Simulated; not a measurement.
**1T-SnSeTe monolayer in a perpendicular field**

What dipole does a perpendicular field induce in the 1T-SnSeTe monolayer? A positive field points along +c.

Method: plane-wave DFT, PBE-D3(BJ), built-in PAW.

## Step 1: The starting structure

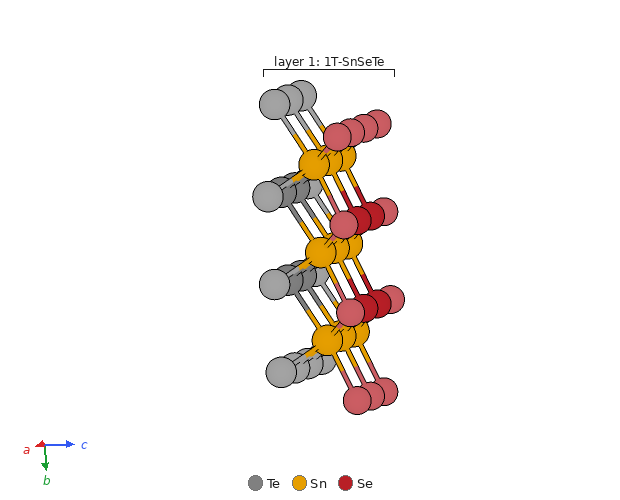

The cell as given, from the side, with the c axis across the page (tellurium grey, tin orange, selenium red). 2×2×1 cells are drawn. Some periodic images of atoms are drawn too.

The cell holds 3 atoms: 1 Te, 1 Sn and 1 Se. Cell: a = 3.827 Å, b = 3.827 Å, c = 36.171 Å, α = 90.0°, β = 90.0°, γ = 120.0°. Vacuum lies along c.

## Step 2: Relaxing the slab

The starting cell is a guess, so the in-plane lattice and the atoms are relaxed first, with the slab cut off from its images along the normal.

The input, input.yaml:

```yaml
crystal:
  lattice:
    - [3.8272765, 0.0, 0.0]
    - [-1.91363825, 3.3145186763, 0.0]
    - [0.0, 0.0, 36.1705878243]
  atoms:
    - { symbol: Te, position: [0.6666666667, 0.3333333333, 0.4644657721] }
    - { symbol: Sn, position: [0.0, 0.0, 0.5049578579] }
    - { symbol: Se, position: [0.3333333333, 0.6666666667, 0.5355342279] }
  periodic: [true, true, false]
kpoints:
  mp_grid: { grid: [12, 12, 1] }
hamiltonian:
  xc: pbe
  dispersion: d3bj
scf:
  occupations: { method: fermi_dirac, width: 0.05 }
  convergence: { dr2_threshold: 1.0e-09 }
relax:
  f_tol: 0.004
  max_steps: 90
  cell: {}
output:
  write_potential: true
  write_density: true
  volumetric_format: npy
```

Run with:

```bash
$ dft run input.yaml --threads 2 --pin off --max-ram 3072MiB --backend cpu --events-out ev --progress --plain --runs-dir out
```

Numbers of over 12 decimals in the logs are rounded to 6 here.

The program printed:

```text
Warning: relax.cell: scf.convergence.dr2_threshold = 1e-9 eV is looser than the 1.89849772781e-10 eV advised for a relaxation that steers and ends on the stress (1e-10 eV for each atom of the cell: 3, times the square of relax.cell.stress_2d_tol = 0.05 N/m over 12.6 Å (the atoms' height at the walk's start and 5 Å past either face), 3.978e-2 GPa, over a crystal's default 0.05). What an SCF threshold leaves in a stress goes as its square root, and in the free energy as the threshold itself, and one threshold admits the most on a small cell: [figures from the program's tests cut] Set scf.convergence.dr2_threshold to 1.89849772781e-10 eV or tighter. [rest of the remark cut]
Engine: dft, aarch64-unknown-linux-gnu
Pseudopotentials: kind: paw
Pseudopotential: Te, paw, valence charge 16, recommended cutoff 420 eV (normal), Te.paw
Pseudopotential: Sn, paw, valence charge 14, recommended cutoff 420 eV (normal), Sn.paw
Pseudopotential: Se, paw, valence charge 16, recommended cutoff 420 eV (normal), Se.paw
Functional definition: PBE
  parameter kappa = 0.804
  parameter beta = 0.066725
  exchange = pbe_x(kappa = kappa, mu = beta*pi^2/3)
  correlation = pbe_c(beta = beta)
Crystal: 3 atoms, lattice volume = 458.845 Å³
Basis set: ecut = 420 eV, 8941 PW (Γ), exchange–correlation on 54×54×486 points (8 copies of the dense FFT grid, shifted against one another)
Bands: 28, of which v1, the nominal top of the filled ones, is band 23 counted from 1 (22 counted from 0)
Symmetry: 6 space group operations
Space group: P3m1 (ITA 156), of the structure as read, at distance tolerance 7.7e-5 Å
k-points: 19 of 144 (time reversal used)
Non-local potential: Te, projectors of the file, l = 0: 2, l = 1: 2, l = 2: 2, l = 3: 2
Non-local potential: Sn, projectors of the file, l = 0: 2, l = 1: 2, l = 2: 2, l = 3: 2
Non-local potential: Se, projectors of the file, l = 0: 2, l = 1: 2, l = 2: 3, l = 3: 1
PAW form: soft (Blöchl's): semilocal exchange-correlation on the pseudo side does not see the compensation charge
PAW one-centre angular grid: Te, 590 points (default); XC on 64 Gauss nodes
PAW one-centre angular grid: Sn, 590 points (default); XC on 64 Gauss nodes
PAW one-centre angular grid: Se, 590 points (default); XC on 64 Gauss nodes
Initial density: superposition of atomic densities (neutral atoms: chi_scale 0, normalization atom), corrected by the library's trained network
Initial wavefunctions: pseudopotential atomic-orbital guess
Functional: x = pbe(κ = 0.804, μ = 0.219515), c = pbe(β = 0.066725)
SCF iter   1: F=—  HF=-18472.236648 eV  |F-HF|=—  |Δ(HF+E_count)|=         —  Δρ=1.23e-3  dr2=1.15e-2  ethr=1.77e-3  ⟨swp⟩=17.6  Hψ=4358  notcnv=0
preconditioner: auto → Resta (q_TF=auto, 1.860 Å⁻¹)  ε∞=1.5  [insulator: Δε(μ)=0.757 eV  Ē_g=10.301 eV  σ=0.050 eV  W_gap=1.00  n_scr=20 (ndim 8)  ℏωp=6.9 eV  f_vac=0.815  D(μ)=0.00/eV (n_scr^D=0)  ε∞_Penn≈1.5  vacuum switching on, ρ_ref=7.7e-3 e/Å³]
SCF iter   2: F=—  HF=-18472.238743 eV  |F-HF|=—  |Δ(HF+E_count)|=   2.09e-3  Δρ=7.64e-4  dr2=2.10e-2  ethr=2.50e-5  ⟨swp⟩=4.4  Hψ=1580  notcnv=0  defer=10
SCF iter   3: F=—  HF=-18472.237496 eV  |F-HF|=—  |Δ(HF+E_count)|=   1.25e-3  Δρ=5.19e-4  dr2=7.16e-3  ethr=2.50e-5  ⟨swp⟩=4.7  Hψ=1151  notcnv=0  defer=10
SCF iter   4: F=—  HF=-18472.237356 eV  |F-HF|=—  |Δ(HF+E_count)|=   1.40e-4  Δρ=2.29e-4  dr2=1.03e-3  ethr=1.56e-5  ⟨swp⟩=3.2  Hψ=736  notcnv=0  defer=10
SCF iter   5: F=—  HF=-18472.237375 eV  |F-HF|=—  |Δ(HF+E_count)|=   1.89e-5  Δρ=8.08e-5  dr2=1.34e-4  ethr=2.24e-6  ⟨swp⟩=2.6  Hψ=853  notcnv=0  defer=10
SCF iter   6: F=—  HF=-18472.237391 eV  |F-HF|=—  |Δ(HF+E_count)|=   1.57e-5  Δρ=2.72e-5  dr2=4.16e-6  ethr=2.91e-7  ⟨swp⟩=2.9  Hψ=897  notcnv=0  defer=10
SCF iter   7: F=—  HF=-18472.237440 eV  |F-HF|=—  |Δ(HF+E_count)|=   4.90e-5  Δρ=7.44e-6  dr2=3.58e-7  ethr=9.05e-9  ⟨swp⟩=3.9  Hψ=1165  notcnv=0  defer=10
SCF iter   8: F=—  HF=-18472.237440 eV  |F-HF|=—  |Δ(HF+E_count)|=   1.43e-7  Δρ=2.09e-6  dr2=1.64e-8  ethr=7.78e-10  ⟨swp⟩=3.0  Hψ=989  notcnv=0  defer=10
SCF iter   9: F=—  HF=-18472.237440 eV  |F-HF|=—  |Δ(HF+E_count)|=   7.01e-8  Δρ=5.56e-7  dr2=1.49e-9  ethr=3.57e-11  ⟨swp⟩=3.8  Hψ=1208  notcnv=0  defer=10
SCF iter  10: F=-18472.237440 eV  HF=-18472.237440 eV  |F-HF|=2.91e-11  |Δ(HF+E_count)|=   1.09e-8  Δρ=1.26e-7  dr2=1.12e-10  ethr=2.17e-12  ⟨swp⟩=12.4  Hψ=3892  notcnv=0
SCF 1 converged in 10 iterations: F = -18472.237440 eV  dr2 = 1.12e-10
  greatest PAW one-centre occupation: 1.000 electrons in one spin orbital (limit 2), on the Se atom at site 2 (counted from 0), in its partial waves of l = 2
relax step   1: F+E_penalty+E_count = -18472.23743985 eV  Δ(F+E_penalty+E_count) = +0.000e0 eV  max|allowed force component| = 5.367e0 eV/Å  Δτ_max = 0.0000 Å  P = +17.581 N/m  Ω = 458.845 Å³  fix = [c, alpha, beta]  reactions: c +0.000 N/m  (10 SCF iters, accepted)
Crystal: 3 atoms, lattice volume = 466.539 Å³
Basis set: ecut = 420 eV, 9181 PW (Γ), exchange–correlation on 54×54×486 points (8 copies of the dense FFT grid, shifted against one another)
Initial density: handed on by an earlier stage of this run
Initial wavefunctions: those handed on with the density
iter 1 solved again at ethr=1.54e-4 eV; its pass at ethr=3.10e-3 eV (dr2=7.09e-2 eV) is discarded
SCF iter   1: F=—  HF=-18473.921328 eV  |F-HF|=—  |Δ(HF+E_count)|=         —  Δρ=3.73e-3  dr2=6.95e-2  ethr=1.54e-4  ⟨swp⟩=3.1  Hψ=4162  notcnv=0
preconditioner: auto → LDOS  [insulator: Δε(μ)=0.122 eV  Ē_g=9.694 eV  σ=0.050 eV  W_gap=0.50  n_scr=20 (ndim 8)  ℏωp=6.9 eV  f_vac=0.805  D(μ)=0.54/eV (n_scr^D=4)  ε∞_Penn≈1.5  β→1.0]
SCF iter   2: F=—  HF=-18473.918221 eV  |F-HF|=—  |Δ(HF+E_count)|=   3.11e-3  Δρ=1.58e-3  dr2=4.81e-2  ethr=1.51e-4  ⟨swp⟩=4.4  Hψ=1310  notcnv=0
SCF iter   3: F=—  HF=-18473.907883 eV  |F-HF|=—  |Δ(HF+E_count)|=   1.03e-2  Δρ=5.88e-4  dr2=5.16e-3  ethr=1.04e-4  ⟨swp⟩=4.5  Hψ=1220  notcnv=0
SCF iter   4: F=—  HF=-18473.906940 eV  |F-HF|=—  |Δ(HF+E_count)|=   9.43e-4  Δρ=1.31e-4  dr2=9.77e-5  ethr=1.12e-5  ⟨swp⟩=2.7  Hψ=987  notcnv=0  defer=1
SCF iter   5: F=—  HF=-18473.906970 eV  |F-HF|=—  |Δ(HF+E_count)|=   3.06e-5  Δρ=3.49e-5  dr2=1.82e-5  ethr=2.12e-7  ⟨swp⟩=3.1  Hψ=1133  notcnv=0  defer=1
SCF iter   6: F=—  HF=-18473.906969 eV  |F-HF|=—  |Δ(HF+E_count)|=   9.72e-7  Δρ=1.19e-5  dr2=6.53e-7  ethr=3.95e-8  ⟨swp⟩=3.0  Hψ=1131  notcnv=0  defer=1
SCF iter   7: F=—  HF=-18473.907033 eV  |F-HF|=—  |Δ(HF+E_count)|=   6.31e-5  Δρ=3.84e-6  dr2=1.63e-7  ethr=1.42e-9  ⟨swp⟩=3.2  Hψ=1125  notcnv=0  defer=1
[...]
SCF 3 converged in 9 iterations: F = -18474.508888 eV  dr2 = 4.54e-10
relax step   3: F+E_penalty+E_count = -18474.50888752 eV  Δ(F+E_penalty+E_count) = -6.019e-1 eV  max|allowed force component| = 7.502e-1 eV/Å  Δτ_max = 0.1948 Å  P = +2.781 N/m  Ω = 466.535 Å³  energy of the carried Pulay correction = -4.956e-4 eV  fix = [c, alpha, beta]  reactions: c +0.000 N/m  (9 SCF iters, accepted)
[...]
relax step   4: F+E_penalty+E_count = -18474.53117267 eV  Δ(F+E_penalty+E_count) = -2.229e-2 eV  max|allowed force component| = 5.749e-1 eV/Å  Δτ_max = 0.1747 Å  P = +0.034 N/m  Ω = 471.371 Å³  energy of the carried Pulay correction = -8.031e-4 eV  fix = [c, alpha, beta]  reactions: c +0.000 N/m  (8 SCF iters, accepted)
[...]
relax step   5: F+E_penalty+E_count = -18474.57973443 eV  Δ(F+E_penalty+E_count) = -4.856e-2 eV  max|allowed force component| = 2.670e-1 eV/Å  Δτ_max = 0.0864 Å  P = +0.296 N/m  Ω = 478.465 Å³  energy of the carried Pulay correction = -1.248e-3 eV  fix = [c, alpha, beta]  reactions: c +0.000 N/m  (8 SCF iters, accepted)
[...]
relax step   6: F+E_penalty+E_count = -18474.58490017 eV  Δ(F+E_penalty+E_count) = -5.166e-3 eV  max|allowed force component| = 1.033e-1 eV/Å  Δτ_max = 0.0441 Å  P = +0.235 N/m  Ω = 484.425 Å³  energy of the carried Pulay correction = -1.617e-3 eV  fix = [c, alpha, beta]  reactions: c +0.000 N/m  (8 SCF iters, accepted)
[...]
relax step   7: F+E_penalty+E_count = -18474.58606986 eV  Δ(F+E_penalty+E_count) = -1.170e-3 eV  max|allowed force component| = 2.397e-2 eV/Å  Δτ_max = 0.0119 Å  P = +0.066 N/m  Ω = 484.646 Å³  energy of the carried Pulay correction = -1.631e-3 eV  fix = [c, alpha, beta]  reactions: c +0.000 N/m  (7 SCF iters, accepted)
[...]
relax step   8: F+E_penalty+E_count = -18474.58609528 eV  Δ(F+E_penalty+E_count) = -2.542e-5 eV  max|allowed force component| = 4.089e-3 eV/Å  Δτ_max = 0.0018 Å  P = +0.003 N/m  Ω = 485.207 Å³  energy of the carried Pulay correction = -1.665e-3 eV  fix = [c, alpha, beta]  reactions: c +0.000 N/m  (6 SCF iters, accepted)
[...]
relax step   9: F+E_penalty+E_count = -18474.58609012 eV  Δ(F+E_penalty+E_count) = +5.166e-6 eV  max|allowed force component| = 1.914e-3 eV/Å  Δτ_max = 0.0005 Å  P = -0.002 N/m  Ω = 485.304 Å³  energy of the carried Pulay correction = -1.671e-3 eV  fix = [c, alpha, beta]  reactions: c -0.000 N/m  (4 SCF iters, accepted)
Initial wavefunctions: pseudopotential atomic-orbital guess (no wavefunctions were taken with the density)
iter 1 solved again at ethr=3.92e-6 eV; its pass at ethr=3.10e-3 eV (dr2=1.80e-3 eV) is discarded
SCF iter   1: F=—  HF=-18474.576465 eV  |F-HF|=—  |Δ(HF+E_count)|=         —  Δρ=2.28e-4  dr2=6.92e-6  ethr=3.92e-6  ⟨swp⟩=4.8  Hψ=5559  notcnv=0
eigensolver tolerance schedule: the retry pair's looser diagonalisation over-reported the residual by 259.75 of it (diagonalisation noise at 0.49 of the residual, at the tolerance the schedule requests for it); recorded, not acted on — ethr = c·dr2/N_el stays at c = 1.0e-1
preconditioner: auto → LDOS  [insulator: Δε(μ)=0.124 eV  Ē_g=8.902 eV  σ=0.050 eV  W_gap=0.55  n_scr=20 (ndim 8)  ℏωp=6.7 eV  f_vac=0.794  D(μ)=1.04/eV (n_scr^D=6)  ε∞_Penn≈1.6  β→1.0]
SCF iter   2: F=—  HF=-18474.587056 eV  |F-HF|=—  |Δ(HF+E_count)|=   1.06e-2  Δρ=9.80e-6  dr2=2.20e-6  ethr=1.50e-8  ⟨swp⟩=4.9  Hψ=1522  notcnv=0
SCF iter   3: F=—  HF=-18474.587087 eV  |F-HF|=—  |Δ(HF+E_count)|=   3.07e-5  Δρ=6.86e-6  dr2=3.23e-7  ethr=4.78e-9  ⟨swp⟩=3.2  Hψ=1108  notcnv=0
SCF iter   4: F=—  HF=-18474.587115 eV  |F-HF|=—  |Δ(HF+E_count)|=   2.78e-5  Δρ=2.61e-6  dr2=7.94e-8  ethr=7.02e-10  ⟨swp⟩=2.9  Hψ=1066  notcnv=0
SCF iter   5: F=—  HF=-18474.587116 eV  |F-HF|=—  |Δ(HF+E_count)|=   1.39e-6  Δρ=8.29e-7  dr2=2.90e-9  ethr=1.73e-10  ⟨swp⟩=3.6  Hψ=1027  notcnv=0
SCF iter   6: F=-18474.587117 eV  HF=-18474.587117 eV  |F-HF|=5.76e-8  |Δ(HF+E_count)|=   5.99e-7  Δρ=1.63e-7  dr2=4.58e-10  ethr=2.17e-12  ⟨swp⟩=17.2  Hψ=4338  notcnv=0
SCF 10 converged in 6 iterations: F = -18474.587117 eV  dr2 = 4.58e-10
relax step  10: F+E_penalty+E_count = -18474.58711693 eV  Δ(F+E_penalty+E_count) = -1.027e-3 eV  max|allowed force component| = 1.729e-3 eV/Å  Δτ_max = 0.0000 Å  P = -0.018 N/m  Ω = 485.304 Å³  fix = [c, alpha, beta]  reactions: c -0.000 N/m  stress off target by 1.81e-2 N/m on what of the cell is left free  SCF on the basis re-selected at this cell (its energy is not comparable with the rows above)  (6 SCF iters)
basis re-selected at this cell: Δ(F+E_penalty+E_count) = -1.027e-3 eV, ΔP = -0.016 N/m vs the last step (what re-selecting the basis moved, of the pressure what is left beyond the Pulay correction that the steps carried, after the strain that the cell walked since its last selection, with what the two solves' SCF thresholds leave and, on support functions, any second-order correction that the steps lacked; it is no m [...]
WARN: The input density's exchange-correlation potential varies sharply where the density is thin. Do not read a vacuum level from v_tot or v_xc, or from such a field of the output density. On a cell that repeats whose density bears no net charge and no dipole along the vacuum's axis use v_es (v_loc + v_h of the components); under efield.dipole_correction with no amplitude use v_es + v_field, which holds any external [...]
SCF converged after 6 iterations
Free energy (F): -18474.587117 eV
Harris-Foulkes:  -18474.587117 eV  (|F-HF|=5.76e-8)
Internal energy: -18474.578204 eV  (E = F + TS)
E sigma→0 (E₀):  -18474.582661 eV
Entropy (-TS):   -0.008913 eV (-2.971 meV/atom)
Fermi energy:    -5.109078 eV
--- Per-component energies (eV) ---
  E_band       = -1373.892173
  E_kinetic    = 485.319275
  E_local      = -108850.296134  (includes V_loc(G=0)·N_el)
  E_nonlocal   = -937.047215
  E_hartree    = 54373.347032
  E_xc         = -609.333311
  E_vxc        = -296.333086  (∫ρ·V_xc dr)
  E_paw        = -10713.734715  (= ΣΔE_a)
  E_vpaw       = -522.225618  (= ΣTr[D̂ρ^β])
  E_aug_tail   = -0.000793  (compensation charges beyond the density's cutoff)
  E_ewald      = 47777.987383
  E_disp       = -0.819727  (pairwise vdW)
  E_smearing   = -0.008913  (= −TS)
  E_closure    = 0.000000  (closes the sum)
  Σ components = -18474.587117   (vs F -18474.587117, Δ=0.00e0)
--- Forces (eV/Å), atoms counted from 1 ---
  atom   1  Te     0.00000000    -0.00000000     0.00097011
  atom   2  Sn    -0.00000000    -0.00000000    -0.00172943
  atom   3  Se    -0.00000000    -0.00000000     0.00075837
  max |Σ_I F_I| component: 9.52e-7 eV/Å
--- 2D stress c σ (N/m, compression-positive) ---
       -0.018129      -0.000000       0.000000
       -0.000000      -0.018129       0.000000
        0.000000       0.000000      -0.000000
  P = ½ c Tr σ = -0.0181 N/m
--- Band table (eV; the first three rows and the last of 19) ---
  k-point 0: bands = [... 19 lower, -6.3140, -6.3140, -4.9860, -4.9860, -4.3938, -2.3000, -1.4893, -1.4893, ... 1 higher]
  k-point 1: bands = [... 19 lower, -6.8284, -6.4491, -5.5582, -5.0402, -3.9935, -2.0120, -1.5145, -1.3343, ... 1 higher]
  k-point 2: bands = [... 19 lower, -6.8992, -6.7715, -6.4571, -5.1896, -3.7519, -2.1030, -0.9858, -0.8599, ... 1 higher]
  k-point 18: bands = [... 19 lower, -9.0474, -8.8746, -6.7021, -6.4065, -4.4326, -1.3018, -0.7857, 0.0315, ... 1 higher]
  the weakly bound empty levels are not read free of the cell's end (no_gap_told)
--- Relaxed structure (9 steps of the walk, 9 accepted, 1 SCFs on fresh bases) ---
  F+E_penalty+E_count = -18474.58711693 eV   max|allowed force component| = 1.729e-3 eV/Å   (the final SCF, on the basis selected at the relaxed cell)
  cell:  # Å, volume = 485.3044 Å³
    - [3.936081, 4.026564992323323e-18, 0]
    - [-1.968040, 3.408746, 0]
    - [0, 0, 36.1705878243]
  atoms:
    - { symbol: Te, position: [0.666667, 0.333333, 0.452998] }
    - { symbol: Sn, position: [-2.1525606287887825e-19, 0, 0.504342] }
    - { symbol: Se, position: [0.333333, 0.666667, 0.547618] }
```

The job ended after 2.2 min (2 threads of Arm Neoverse V1, shared host; peak memory 0.76 GiB).

The steps of the relaxation:

```csv
step,energy less that of the first step (eV),largest force component (eV/Å),volume (Å³)
1,0.0000,5.3673,458.84
2,-1.6696,3.0782,466.54
3,-2.2714,0.7502,466.53
4,-2.2937,0.5749,471.37
5,-2.3423,0.2670,478.47
6,-2.3475,0.1033,484.42
7,-2.3486,0.0240,484.65
8,-2.3487,0.0041,485.21
9,-2.3486,0.0019,485.30
10*,-2.3497,0.0017,485.30
```

Relaxation steps marked * repeat the geometry before them on a plane-wave basis chosen anew for their cell, so energy and pressure can jump there.

The run keeps the 6 symmetry operations that it works with, so distortions that break them were not tested.

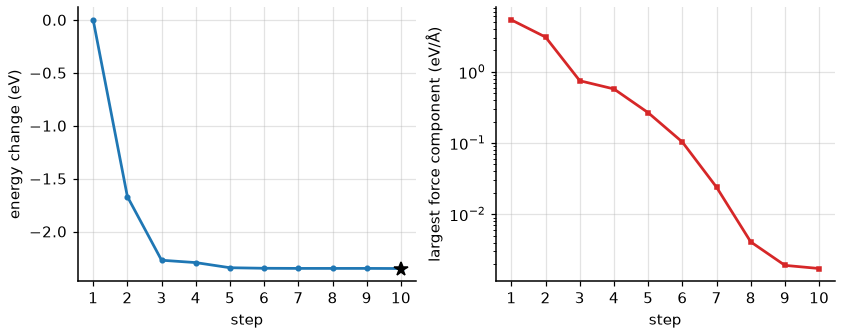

Energy and largest force along the relaxation. Stars mark steps on a basis chosen anew.

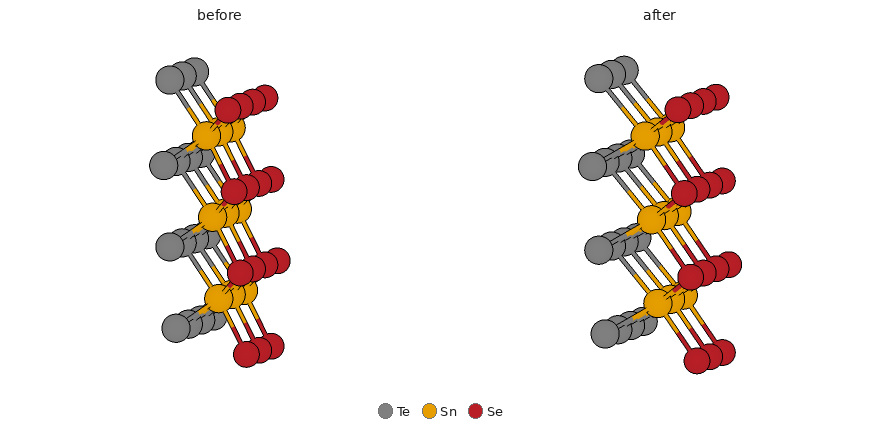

The structure before and after the relaxation, drawn at the same scale.

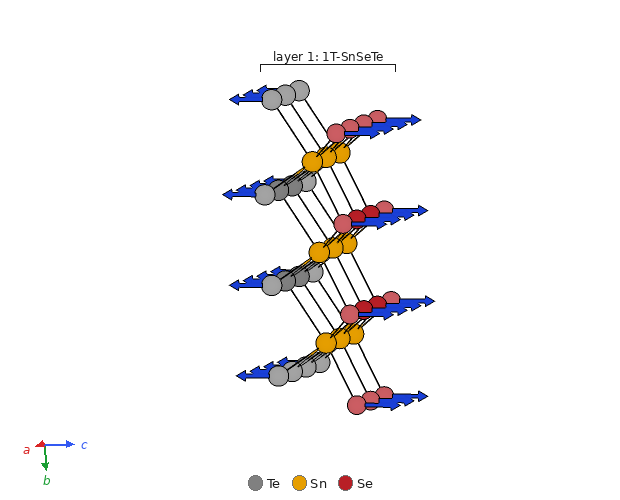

Displacements in the relaxation, exaggerated, measured against the changing cell; the longest in the cell stands for 0.44 Å. 2×2×1 cells are drawn. Some periodic images of atoms are drawn too.

```
cell as run  before  after  change
      a (Å)   3.827  3.936  +2.8 %
      b (Å)   3.827  3.936  +2.8 %
```

The atoms that moved most (Å, along periodic axes as changes of fractional coordinates times the final cell, across vacuum about the mean position):

| atom | dx | dy | dz | length |
| --- | --- | --- | --- | --- |
| Se3 | 0.000 | 0.000 | 0.437 | 0.437 |
| Te1 | 0.000 | 0.000 | -0.415 | 0.415 |
| Sn2 | 0.000 | 0.000 | -0.022 | 0.022 |

Final coordinates:

```xyz
3
Lattice="3.9361 0.0000 0.0000 -1.9680 3.4087 0.0000 0.0000 0.0000 36.1706" Properties=species:S:1:pos:R:3
Te    1.9680    1.1362   16.3852
Sn    0.0000    0.0000   18.2424
Se    0.0000    2.2725   19.8076
```

Numbers from this step:

| Property | Result |
| --- | --- |
| energy at zero smearing | -18474.5827 eV |

The lattice constant a goes from 3.827 to 3.936 Å.

(Part 1 of 2 ends here.)

[Logs are printed without paths, hosts, clocks, repeated set-up lines and the standing remarks that a program may print on its own settings, such as how far it seeks lower states.]

[Hosts, paths, dates, database ids (printed as entryN), source tags and the programs' standing remarks are cut or masked in the printed files.]

[Maps of the electrostatic potential energy from the program leave out the sawtooth potential of an applied field or a dipole correction, so their vacuum need not be flat; planar profiles and work functions include it.]
